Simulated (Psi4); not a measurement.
# UOMP2/def2-TZVP (density fitting for correlation) run of AlNH2F (SMILES [NH2][Al][F])

What is the vertical doublet–quartet gap of AlNH2F at UOMP2/def2-TZVP (density fitting for correlation)? 

Program for the calculation: Psi4 1.11.

1 further run of the same task is left out (set aside as unsound or not needed).

## 1. The structure to begin with

AlNH2F has 5 atoms, charge 0, and is taken as a doublet. As SMILES, `[NH2][Al][F]`. The coordinates come from a PBE0-D4/def2-TZVP relaxation. This is one conformer, not always the lowest.

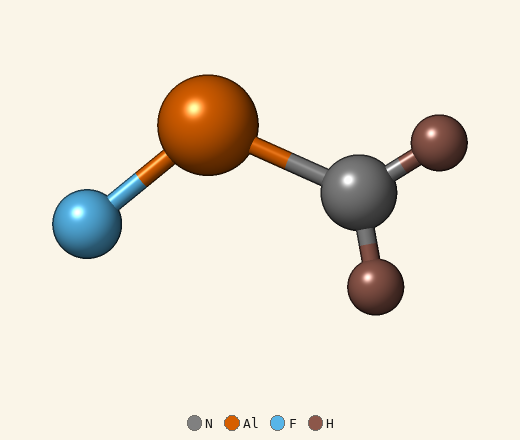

Viewed from a chosen angle; nitrogen grey, aluminium orange, fluorine blue, hydrogen brown.

## 2. A single-point energy at UOMP2/def2-TZVP (density fitting for correlation)

Input file job.json:

```json
{
  "schema_name": "qcschema_input",
  "schema_version": 1,
  "molecule": {
    "schema_name": "qcschema_molecule",
    "schema_version": 2,
    "symbols": ["N", "Al", "F", "H", "H"],
    "geometry": [-0.72697764, 0.94297334, -0.49850975, 1.19430691, -0.53441455, 1.79429496, 2.32190649, -3.37656264, 1.11493841, -1.51990672, 2.6613013, -0.30745844, -1.17484273, 0.16742973, -2.18149984],
    "molecular_charge": 0,
    "molecular_multiplicity": 2,
    "fix_symmetry": "c1",
    "fix_com": true,
    "fix_orientation": true
  },
  "driver": "energy",
  "model": {
    "method": "omp2",
    "basis": "def2-TZVP"
  },
  "keywords": {
    "reference": "uhf",
    "puream": true,
    "e_convergence": 1e-09,
    "d_convergence": 1e-08,
    "scf_type": "pk",
    "num_frozen_docc": 7,
    "maxiter": 200
  }
}
```

Launch:

```
psi4 --qcschema job.json -n 1 --memory 1600MB
```

stdout:

```text
[...]
  Running in c1 symmetry.
[...]
  Nuclear repulsion =   91.986394517979079
[...]
  Multiplicity = 2
[...]
  Nalpha       = 16
  Nbeta        = 15
[...]
    Number of basis functions: 111
[...]
   @UHF iter   1:  -396.96107838132309   -9.56897e-01   5.84846e-03 ADIIS/DIIS
[...]
   @UHF iter  14:  -397.13599787405224   -7.50333e-12   7.02904e-09 DIIS
[...]
   @S^2 Observed:                7.521334375E-01
[...]
    Orbital Energies [Eh]
    ---------------------
    Alpha Occupied:
       1A    -58.490540     2A    -26.241418     3A    -15.533826
       4A     -4.905754     5A     -3.221657     6A     -3.217998
       7A     -3.216876     8A     -1.528964     9A     -1.117830
      10A     -0.675637    11A     -0.650968    12A     -0.616441
      13A     -0.610743    14A     -0.583759    15A     -0.409239
      16A     -0.328601
    Alpha Virtual:
      17A      0.064181    18A      0.111781    19A      0.124367
      20A      0.189985    21A      0.200975    22A      0.251164
      23A      0.284968    24A      0.295583    25A      0.305813
[...]
  @UHF Final Energy:  -397.13599787405224
   => Energetics <=
    Nuclear Repulsion Energy =             91.9863945179790790
    One-Electron Energy =                -735.9760965238413064
    Two-Electron Energy =                 246.8537041318099625
    Total Energy =                       -397.1359978740522365
  UHF NO Occupations:
  HONO-2 :   14  A 1.9995581
  HONO-1 :   15  A 1.9995049
[...]
 Multipole Moments:
 ------------------------------------------------------------------------------------
     Multipole            Electronic (a.u.)      Nuclear  (a.u.)        Total (a.u.)
 ------------------------------------------------------------------------------------
 L = 1.  Multiply by 2.5417464519 to convert [e a0] to [Debye]
 Dipole X            :        -29.0686773           28.6395553           -0.4291220
 Dipole Y            :         28.6922975          -27.9069085            0.7853890
 Dipole Z            :        -27.4268539           27.3817536           -0.0451003
 Magnitude           :                                                    0.8961114
[...]
	Warning: cc_lambda option is changed to TRUE
	For this residual convergence, default PCG convergence is:     1.00e-07
[...]
	DF-SCS-MP2 Total Energy (a.u.)     :  -397.64171677927231
	DF-SOS-MP2 Total Energy (a.u.)     :  -397.63636584587630
[...]
	DF-SCS-OMP2 Total Energy (a.u.)    :  -397.64702402631366
	DF-SOS-OMP2 Total Energy (a.u.)    :  -397.60174190043244
	DF-SCS(N)-OMP2 Total Energy (a.u.) :  -397.36805931433503
[...]
	DF-OMP2 Total Energy (a.u.)        :  -397.65879290962005
[...]
```

The result, in JSON:

```text
{
 "driver": "energy",
 "model": {
  "method": "omp2",
  "basis": "def2-TZVP"
 },
 "success": true,
 "return_result": -397.65879290962005,
 "properties": {
  "calcinfo_nbasis": 111,
  "calcinfo_nmo": 111,
  "calcinfo_nalpha": 16,
  "calcinfo_nbeta": 15,
  "calcinfo_natom": 5,
  "nuclear_repulsion_energy": 91.98639451797908,
  "return_energy": -397.65879290962005,
  "scf_one_electron_energy": -735.9760965238413,
  "scf_two_electron_energy": 246.85370413180996,
  "scf_dipole_moment": [-0.4291219639223627, 0.7853889986442972, -0.045100269589060105],
  "scf_total_energy": -397.13599787405224,
  "scf_iterations": 14,
  "mp2_same_spin_correlation_energy": -0.13152233214730336,
  "mp2_opposite_spin_correlation_energy": -0.38489843986466155,
  "mp2_singles_energy": 0.0,
  "mp2_doubles_energy": -0.5164207720119649,
  "mp2_correlation_energy": -0.5164207720119407,
  "mp2_total_energy": -397.6524186460642
 }
}
```

Wall time 45 s (1 thread of Intel Xeon 6975P-C (Granite Rapids), shared host); peak memory 0.48 GiB.

## 3. The quartet at the same level

Input file alfh2n.xyz:

```xyz
5
AlFH2N
N     -0.384700     0.499000    -0.263800
Al     0.632000    -0.282800     0.949500
F      1.228700    -1.786800     0.590000
H     -0.804300     1.408300    -0.162700
H     -0.621700     0.088600    -1.154400
```

Input file run.py:

```python
import psi4

psi4.set_memory(1600000000)
psi4.set_num_threads(1)
psi4.core.set_output_file('run.log', False)

with open('alfh2n.xyz') as f:
    atoms = ''.join(f.readlines()[2:])
m = psi4.geometry('0 4\n' + atoms + 'symmetry c1\nno_reorient\nno_com')

psi4.set_options({
    'basis': 'def2-TZVP',
    'reference': 'uhf',
    'puream': True,
    'e_convergence': 1e-09,
    'd_convergence': 1e-08,
    'scf_type': 'pk',
    'num_frozen_docc': 7,
    'maxiter': 200,
})

energy_value = psi4.energy("omp2", molecule=m)
print(f'omp2 energy: {energy_value:.10f} Eh')
```

Launch:

```
python run.py
```

run.log:

```text
[...]
  Running in c1 symmetry.
[...]
  Nuclear repulsion =   91.986394529846010
[...]
  Multiplicity = 4
[...]
  Nalpha       = 17
  Nbeta        = 14
[...]
    Number of basis functions: 111
[...]
   @UHF iter   1:  -396.87432622687129   -8.70144e-01   4.35273e-03 ADIIS/DIIS
[...]
   @UHF iter  13:  -396.98108359434303   -7.90124e-12   5.28509e-09 DIIS
[...]
   @S^2 Observed:                3.759994072E+00
[...]
    Orbital Energies [Eh]
    ---------------------
    Alpha Occupied:
       1A    -58.465427     2A    -26.214147     3A    -15.727214
       4A     -4.884033     5A     -3.200922     6A     -3.198766
       7A     -3.195971     8A     -1.505011     9A     -1.331711
      10A     -0.815187    11A     -0.756798    12A     -0.687124
      13A     -0.638739    14A     -0.597011    15A     -0.586140
      16A     -0.333716    17A     -0.181002
    Alpha Virtual:
      18A      0.063723    19A      0.112245    20A      0.138822
      21A      0.154648    22A      0.259849    23A      0.267746
      24A      0.275760    25A      0.309402    26A      0.318562
[...]
  @UHF Final Energy:  -396.98108359434303
   => Energetics <=
    Nuclear Repulsion Energy =             91.9863945298460095
    One-Electron Energy =                -734.8722744529536612
    Two-Electron Energy =                 245.9047963287645757
    Total Energy =                       -396.9810835943430334
  UHF NO Occupations:
  HONO-2 :   15  A 1.0000000
  HONO-1 :   16  A 1.0000000
[...]
 Multipole Moments:
 ------------------------------------------------------------------------------------
     Multipole            Electronic (a.u.)      Nuclear  (a.u.)        Total (a.u.)
 ------------------------------------------------------------------------------------
 L = 1.  Multiply by 2.5417464519 to convert [e a0] to [Debye]
 Dipole X            :        -30.3391899           28.6395553           -1.6996345
 Dipole Y            :         29.4232175          -27.9069085            1.5163090
 Dipole Z            :        -29.1952685           27.3817536           -1.8135149
 Magnitude           :                                                    2.9114922
[...]
	Warning: cc_lambda option is changed to TRUE
	For this residual convergence, default PCG convergence is:     1.00e-07
[...]
	DF-SCS-MP2 Total Energy (a.u.)     :  -397.43370736838841
	DF-SOS-MP2 Total Energy (a.u.)     :  -397.42854755065156
[...]
	DF-SCS-OMP2 Total Energy (a.u.)    :  -397.43845137424825
	DF-SOS-OMP2 Total Energy (a.u.)    :  -397.39763064173763
	DF-SCS(N)-OMP2 Total Energy (a.u.) :  -397.19046996384816
[...]
	DF-OMP2 Total Energy (a.u.)        :  -397.44964381504542
[...]
```

The script printed:

```text
omp2 energy: -397.4496438150 Eh
```

Wall time 44 s (1 thread of Intel Xeon 6975P-C (Granite Rapids), shared host); peak memory 0.48 GiB.

## 4. What came out

At UOMP2/def2-TZVP (density fitting for correlation), 7 core orbitals frozen:

| quantity | value |
| --- | --- |
| doublet: total energy | -397.65879 Eh |
| doublet: HOMO energy (Hartree–Fock orbitals) (highest over α and β) | -8.94 eV |
| doublet: LUMO energy (Hartree–Fock orbitals) (lowest over α and β) | 0.88 eV |
| doublet: correlation energy (7 core orbitals frozen) | -522.8 mEh |
| doublet: ⟨S²⟩ of the reference determinant | 0.752 |
| quartet: total energy | -397.44964 Eh |
| quartet: HOMO energy (Hartree–Fock orbitals) (highest over α and β) | -4.93 eV |
| quartet: LUMO energy (Hartree–Fock orbitals) (lowest over α and β) | -0.83 eV |
| quartet: correlation energy (7 core orbitals frozen) | -468.6 mEh |
| quartet: ⟨S²⟩ of the reference determinant | 3.760 |
| vertical energy of the quartet above the doublet | 5.691 eV |

What this shows: At this shape the quartet lies 5.69 eV (549 kJ/mol) above the doublet.
